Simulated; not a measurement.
# Al(100) / 3 layers LiF / Al(100): current against voltage, part 2 of 2

Wanted: I(V), the biased transmission and the potential profile of Al(100) / 3 layers LiF / Al(100).

unnamed code; plane-wave DFT, PBE+D3(BJ), PAW files; relaxation of a short slab with its lowest layers held (the session's first sound run).

So far. Step 2 (Relaxing the junction's middle): The largest force component on a free atom ends at 0.0068 eV/Å, under the tolerance of 0.03, after 4 steps.

**3. Current against voltage**

This step: plane-wave DFT, PBE, PAW files; density and current solved under bias between two reservoirs (Landauer), middle relaxed in a short slab, bulk layers laid on.

System of this step: Al(100) / 3 layers LiF / Al(100). The cell holds 31 atoms: 25 Al, 3 F and 3 Li. Cell: a = 2.862 Å, b = 2.862 Å, c = 70.312 Å, α = 90.0°, β = 90.0°, γ = 90.0°. It derives from LiF and Al. Regions: left lead, 13 atoms (13 Al); barrier, 6 atoms (3 F and 3 Li); right lead, 12 atoms (12 Al). Vacuum lies along c.

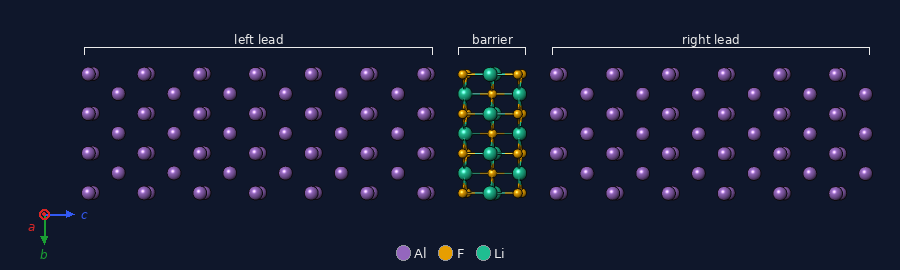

The cell of this step (aluminium purple, fluorine orange, lithium teal). 1×3×1 cells are drawn. Some periodic images of atoms are drawn too.

input.yaml

```yaml
crystal:
  lattice:
    - [2.862347037, 0.0, 0.0]
    - [0.0, 2.862347037, 0.0]
    - [0.0, 0.0, 70.3118446634]
  atoms:
    - { symbol: Al, position: [0.0, 0.0, 0.0995564835] }
    - { symbol: Al, position: [0.5, 0.5, 0.1283423162] }
    - { symbol: Al, position: [0.0, 0.0, 0.1571281489] }
    - { symbol: Al, position: [0.5, 0.5, 0.1859139817] }
    - { symbol: Al, position: [0.0, 0.0, 0.2146998144] }
    - { symbol: Al, position: [0.5, 0.5, 0.2434856471] }
    - { symbol: Al, position: [0.0, 0.0, 0.2722714799] }
    - { symbol: Al, position: [0.5, 0.5, 0.3010573126] }
    - { symbol: Al, position: [0.0, 0.0, 0.3298431454] }
    - { symbol: Al, position: [0.5, 0.5, 0.3586289781] }
    - { symbol: Al, position: [0.0, 0.0, 0.3874148108] }
    - { symbol: Al, position: [0.5, 0.5, 0.4170734667] }
    - { symbol: Al, position: [0.0, 0.0, 0.4462271213] }
    - { symbol: F, position: [0.0, 0.0, 0.4862669817] }
    - { symbol: Li, position: [0.5, 0.5, 0.4865285546] }
    - { symbol: F, position: [0.5, 0.5, 0.5147121307] }
    - { symbol: Li, position: [0.0, 0.0, 0.5147132634] }
    - { symbol: F, position: [0.0, 0.0, 0.5431585227] }
    - { symbol: Li, position: [0.5, 0.5, 0.5428969073] }
    - { symbol: Al, position: [0.0, 0.0, 0.5832170861] }
    - { symbol: Al, position: [0.5, 0.5, 0.6125851892] }
    - { symbol: Al, position: [0.0, 0.0, 0.6413710219] }
    - { symbol: Al, position: [0.5, 0.5, 0.6701568546] }
    - { symbol: Al, position: [0.0, 0.0, 0.6989426874] }
    - { symbol: Al, position: [0.5, 0.5, 0.7277285201] }
    - { symbol: Al, position: [0.0, 0.0, 0.7565143529] }
    - { symbol: Al, position: [0.5, 0.5, 0.7853001856] }
    - { symbol: Al, position: [0.0, 0.0, 0.8140860183] }
    - { symbol: Al, position: [0.5, 0.5, 0.8428718511] }
    - { symbol: Al, position: [0.0, 0.0, 0.8716576838] }
    - { symbol: Al, position: [0.5, 0.5, 0.9004435165] }
kpoints:
  mp_grid: { grid: [7, 7, 1] }
hamiltonian:
  xc: pbe
scf:
  occupations: { method: fermi_dirac, width: 0.1 }
  max_iter: 80
output:
  current_voltage:
    leads: [[4, 6], [25, 27]]
    bias: [0.25, 0.5, 1.0]
    kmesh: [18, 18]
    de: 0.036
    electrode_ends: [12, 19]
  write_potential: true
  write_density: true
  volumetric_format: npy
  elf: true
```

Command:

```console
$ dft run input.yaml --threads 8 --pin off --max-ram 14336MiB --backend cpu --events-out ev --progress --plain --runs-dir out
```

Numbers of over 12 decimals in the logs are rounded to 6 here.

What it wrote:

```text
[...]
Crystal: 31 atoms, lattice volume = 576.067 Å³
Basis set: ecut = 420 eV, 11271 PW (Γ)
Bands: 84, of which v1, the nominal top of the filled ones, is band 53 counted from 1 (52 counted from 0)
Symmetry: 8 space group operations
[...]
k-points: 10 of 49
[...]
SCF iter   1: F=—  HF=-16484.386341 eV  |F-HF|=—  |Δ(HF+E_count)|=         —  Δρ=2.56e-3  dr2=3.32e0  ethr=1.77e-3  ⟨swp⟩=10.2  Hψ=5194  notcnv=0  defer=42
[...]
SCF iter   8: F=-16484.321382 eV  HF=-16484.321382 eV  |F-HF|=2.34e-8  |Δ(HF+E_count)|=   3.18e-9  Δρ=3.06e-6  dr2=4.44e-8  ethr=9.52e-11  ⟨swp⟩=19.2  Hψ=4093  notcnv=0
SCF 1 converged in 8 iterations: F = -16484.321382 eV  dr2 = 4.44e-8
[...]
bias +0 V, iteration  1: dr2 8.01e-2 eV, mean Fermi level 5.4016 eV
bias +0 V, iteration  2: dr2 5.20e-4 eV, mean Fermi level 5.3968 eV
bias +0 V, iteration  3: dr2 7.72e-5 eV, mean Fermi level 5.3964 eV
bias +0 V, iteration  4: dr2 3.68e-6 eV, mean Fermi level 5.3962 eV
bias +0 V, iteration  5: dr2 5.41e-7 eV, mean Fermi level 5.3960 eV
bias +0 V, iteration  6: dr2 7.80e-8 eV, mean Fermi level 5.3960 eV
bias +0.25 V, iteration  1: dr2 3.01e1 eV, mean Fermi level 5.3868 eV
bias +0.25 V, iteration  2: dr2 2.60e0 eV, mean Fermi level 5.3913 eV
bias +0.25 V, iteration  3: dr2 2.95e-3 eV, mean Fermi level 5.3925 eV
bias +0.25 V, iteration  4: dr2 1.40e-4 eV, mean Fermi level 5.3921 eV
bias +0.25 V, iteration  5: dr2 1.36e-5 eV, mean Fermi level 5.3922 eV
bias +0.25 V, iteration  6: dr2 2.65e-6 eV, mean Fermi level 5.3922 eV
bias +0.25 V, iteration  7: dr2 4.42e-7 eV, mean Fermi level 5.3922 eV
bias +0.25 V, iteration  8: dr2 5.54e-8 eV, mean Fermi level 5.3922 eV
bias +0.5 V, iteration  1: dr2 6.76e-6 eV, mean Fermi level 5.3883 eV
bias +0.5 V, iteration  2: dr2 6.74e-7 eV, mean Fermi level 5.3885 eV
bias +0.5 V, iteration  3: dr2 3.49e-7 eV, mean Fermi level 5.3887 eV
bias +0.5 V, iteration  4: dr2 7.08e-8 eV, mean Fermi level 5.3887 eV
bias +1 V, iteration  1: dr2 8.04e-5 eV, mean Fermi level 5.3813 eV
bias +1 V, iteration  2: dr2 1.52e-5 eV, mean Fermi level 5.3821 eV
bias +1 V, iteration  3: dr2 3.53e-6 eV, mean Fermi level 5.3827 eV
bias +1 V, iteration  4: dr2 2.26e-7 eV, mean Fermi level 5.3828 eV
bias +1 V, iteration  5: dr2 7.63e-8 eV, mean Fermi level 5.3828 eV
transmission: 231 of 2255 steps passed
transmission: 451 of 2255 steps passed
[...]
transmission: 2255 of 2255 steps passed
[...]
SCF converged after 8 iterations
Free energy (F): -16484.321382 eV
[...]
Internal energy: -16484.013919 eV  (E = F + TS)
E sigma→0 (E₀):  -16484.167651 eV
Entropy (-TS):   -0.307463 eV (-9.918 meV/atom)
Fermi energy:    5.407144 eV
[...]
--- Band table (eV; the first three rows and the last of 10) ---
  k-point 0: bands = [... 49 lower, 8.6724, 9.2752, 9.5377, 10.0698, 10.3562, 10.6542, 10.6698, 10.8331, ... 27 higher]
  k-point 1: bands = [... 49 lower, 7.2056, 7.2947, 7.3731, 7.6561, 7.7250, 7.8134, 7.8904, 8.1414, ... 27 higher]
  k-point 2: bands = [... 49 lower, 4.2998, 4.4583, 4.6284, 4.9487, 5.2096, 5.5382, 5.8951, 6.1352, ... 27 higher]
  k-point 9: bands = [... 49 lower, 4.6064, 4.7929, 4.8314, 4.9025, 5.2528, 5.2555, 5.2943, 5.4484, ... 27 higher]
--- Current–voltage curve ---
  leads      : [4, 6] from 7.00 to 27.24 and [25, 27] from 43.07 to 63.31 Å, reservoirs outside 19.88 and 50.43
  electrodes : end at 31.38 and 41.01 Å
  density    : 133 bands, filled at a thermal energy of 1.000e-1 eV; current at 300 K
  bias (V)   current (A)   every other point   every other energy   edges, levels   drop (V)   electrons moved   misfit (meV)   iterations
        +0      0.0000e0            0.0000e0             0.0000e0        0.0000e0     +0.000            0.00e0           27.2   6
     +0.25     1.1186e-9          9.3358e-10            1.1307e-9      1.8001e-12     +0.248           1.60e-3           28.0   8
      +0.5     2.7589e-9           2.1808e-9            2.7593e-9      1.6438e-11     +0.496           3.21e-3           28.9   4
        +1     6.1307e-9           7.5395e-9            6.1306e-9      2.7164e-11     +0.992           6.43e-3           30.3   5
  At 0 V the conductance is 1.2865e-7 S, 1.5702e12 S/m².
```

Elapsed: 3.8 min, on 8 threads of AMD EPYC 7R43, shared host; peak memory 3.3 GiB.

The column dr2 measures how far the density is from self-consistency, as an energy; F and HF (Harris–Foulkes) agree once it is small.

This run has no spin polarisation although its electron count is odd.

This step gave:

| Item | Value |
| --- | --- |
| free energy | -16484.3214 eV |
| energy at zero smearing | -16484.1677 eV |
| Fermi energy | 5.407 eV |
| conductance at 0 V | 1.57e12 S/m² |
| conductance at 0 V per cell | 0.001660 G₀ |
| current at 0.25 V | 1.12e-9 A |
| voltage drop at 0.25 V | 0.2479 V |
| current at 0.5 V | 2.76e-9 A |
| voltage drop at 0.5 V | 0.4959 V |
| current at 1 V | 6.13e-9 A |
| voltage drop at 1 V | 0.9923 V |
| cell area | 8.193 Å² |
| I/V at the lowest positive bias, per cell | 5.77e-5 G₀ |

Cell area 8.193 Å². The current through one cell, I by bias:

```tsv
bias (V)	current through one cell, I (nA)
0.000	0
0.250	1.12
0.500	2.76
1.000	6.13
```

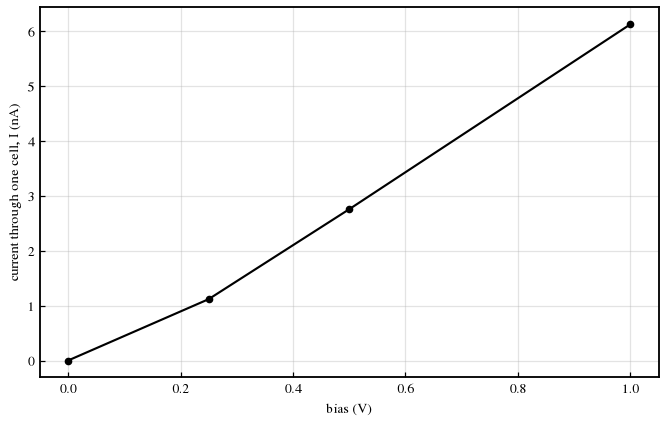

Current through one cell, I against bias.

Curves for up to five of the biases; the window between the two Fermi levels is ±V/2. The transmission per spin, zone mean by energy, zero at the mean Fermi level; read off at these points:

```tsv
energy (eV)	0 V	0.25 V	0.5 V	1 V
-0.60	-	-	-	1.5e-4
-0.43	-	-	5.6e-5	3.7e-4
-0.40	-	-	2.3e-4	5.4e-5
-0.20	1.2e-4	1.3e-4	1.1e-4	9.2e-5
-0.11	0.00824	5.0e-5	3.8e-5	3.3e-5
-0.07	6.2e-5	1.4e-4	3.5e-5	6.3e-5
0.00	0.00276	4.1e-5	3.8e-5	3.4e-5
0.04	0.00302	4.0e-5	5.6e-5	5.8e-5
0.20	5.3e-5	6.8e-5	3.6e-5	9.5e-5
0.32	-	3.9e-5	6.7e-5	3.2e-4
0.36	-	4.1e-5	2.9e-4	5.3e-5
0.40	-	-	1.5e-4	3.8e-5
0.60	-	-	-	6.8e-5
```

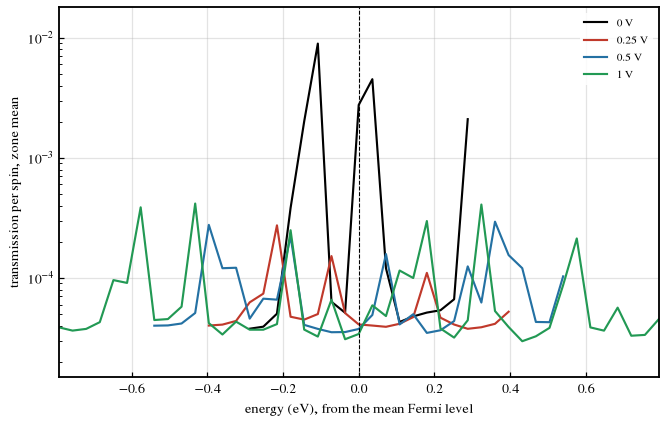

Transmission per spin, zone mean against energy.

The open channels of the leads at 0 V, zone mean by energy, zero at the Fermi level:

```tsv
energy (eV)	channels left	channels right
-0.288	1.53	1.53
-0.252	1.53	1.53
-0.216	1.56	1.56
-0.180	1.55	1.55
-0.144	1.58	1.58
-0.108	1.58	1.58
-0.072	1.56	1.56
-0.036	1.68	1.68
0.000	1.71	1.73
0.036	1.73	1.73
0.072	1.69	1.69
0.108	1.71	1.71
0.144	1.69	1.71
0.180	1.68	1.68
0.216	1.70	1.75
0.252	1.77	1.77
0.288	1.80	1.80
```

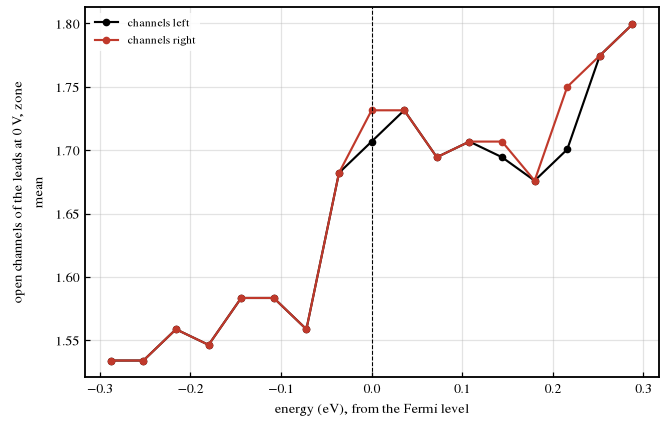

Open channels of the leads at 0 V, zone mean against energy.

The Hartree potential energy less that at 0 V, planar mean by z:

```tsv
z (Å)	0.25 V (eV)	0.5 V (eV)	1 V (eV)
0	-0.00395	-0.0105	-0.0309
5	0.110	0.220	0.439
10	0.121	0.242	0.487
15	0.121	0.243	0.487
20	0.121	0.242	0.486
25	0.121	0.242	0.486
30	0.121	0.243	0.488
35	0.0398	0.0800	0.161
40	-0.126	-0.251	-0.501
45	-0.128	-0.256	-0.512
50	-0.127	-0.254	-0.506
55	-0.129	-0.258	-0.513
60	-0.128	-0.257	-0.512
65	-0.123	-0.246	-0.496
70	-0.0113	-0.0253	-0.0611
```

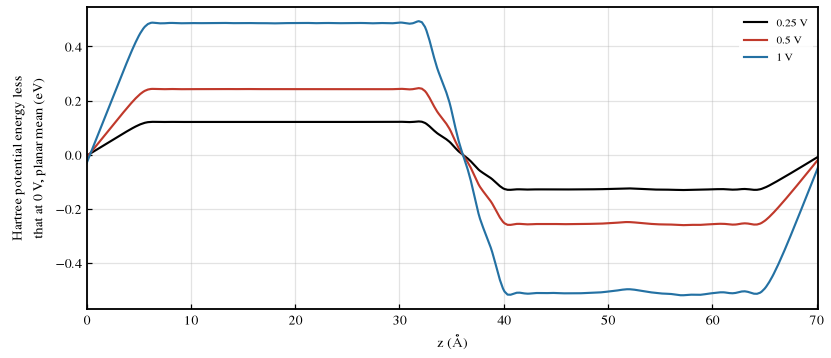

Hartree potential energy less that at 0 V, planar mean against z.

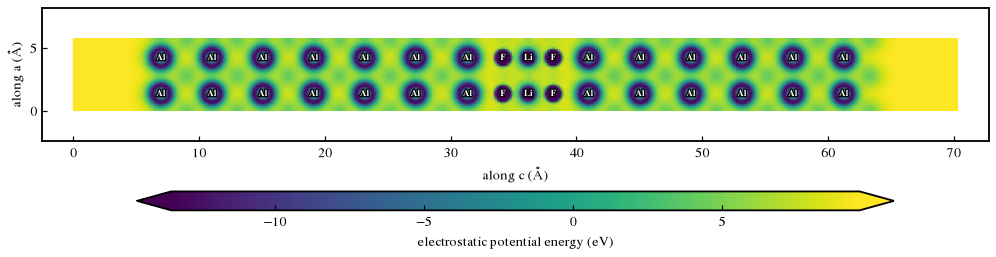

Electrostatic potential energy in the ca plane at fractional y = 0.000, with atoms of Al and F and Li within 0.2 Å of it. With pseudopotentials it is smooth inside the atoms' cores, unlike the true potential. The map starts off the cell's origin, so that atoms lie inside it.

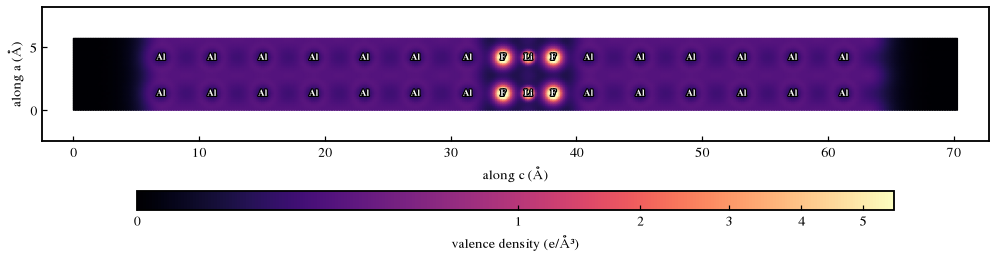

Valence density in the ca plane at fractional y = 0.000, with atoms of Al and F and Li within 0.2 Å of it. It is the smooth field of the valence electrons, not physical close to the nuclei. The map starts off the cell's origin, so that atoms lie inside it. The colour scale is stretched toward low values.

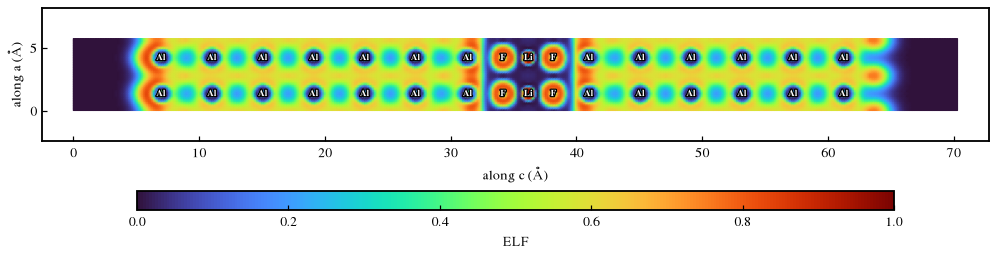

ELF in the ca plane at fractional y = 0.000, with atoms of Al and F and Li within 0.2 Å of it. It is the smooth field of the valence electrons, not physical close to the nuclei. The map starts off the cell's origin, so that atoms lie inside it.

The biased cycles converged, and the potential of a lead differs from one period to the next by at most 30 meV, within some hundredths of an eV as wanted.

By hand: at 1 V the transmission averages 9.1e-5 per spin between −V/2 and V/2, so I ≈ G0 T V = 7.748×10⁻⁵ S × 9.1e-5 × 1 V = 7.0e-9 A, against 6.1e-9 A from the program's sum. The plain mean is rough: it gives the window sharp edges and knows nothing of levels between the steps.

**4. Differences of the sweep**

This step: plane-wave DFT, PBE, PAW files; density and current solved under bias between two reservoirs (Landauer), differences of the sweep.

dI/dV by differences against bias:

```tsv
bias (V)	dI/dV by differences (G0 a cell)
0.125	5.8e-5
0.375	8.5e-5
0.750	8.7e-5
```

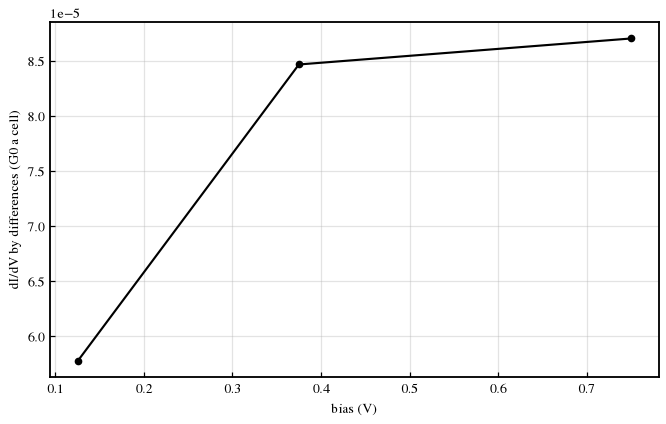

dI/dV by differences against bias.

**5. Summary of results**

| Item | Value |
| --- | --- |
| conductance at 0 V | 1.6e12 S/m² |
| current density at 0.25 V | 1.37e10 A/m² |
| current density at 0.5 V | 3.37e10 A/m² |
| current density at 1 V | 7.48e10 A/m² |
| voltage drop at 1 V | 0.992 V |

**Reading.** The junction passes 7.5e10 A/m² at 1 V and has a conductance of 1.6e12 S/m² at 0 V. With 0.0017 G0 per surface cell the junction is in the tunnelling regime. 99.2 % of the bias falls between the cuts in the two leads at 1 V, the rest at the reservoirs. I/V changes by a factor of 1.4 from 0.25 to 1 V: the curve is superlinear. The conductance at 0 V is 29 times I/V at 0.25 V: the 0 V transmission averaged over ±0.125 eV is 0.0024; the step from there to 5.8e-5 is the change of the transmission under bias. Inside the window of the last bias the transmission varies by a factor of 14, so the current hangs on where the levels lie against the Fermi energies. On every other k-point the current differs by up to 23 % (at 1 V), so the mesh isn't converged. A semilocal functional makes the barrier's gap too small, which is expected to leave the current too high. The LiF is strained by 0.55 % in plane.

[Logs are printed without paths, hosts, clocks, repeated set-up lines and the standing remarks that a program may print on its own settings, such as how far it seeks lower states.]

[Hosts, paths, dates, database ids (printed as entryN), source tags and the programs' standing remarks are cut or masked in the printed files.]
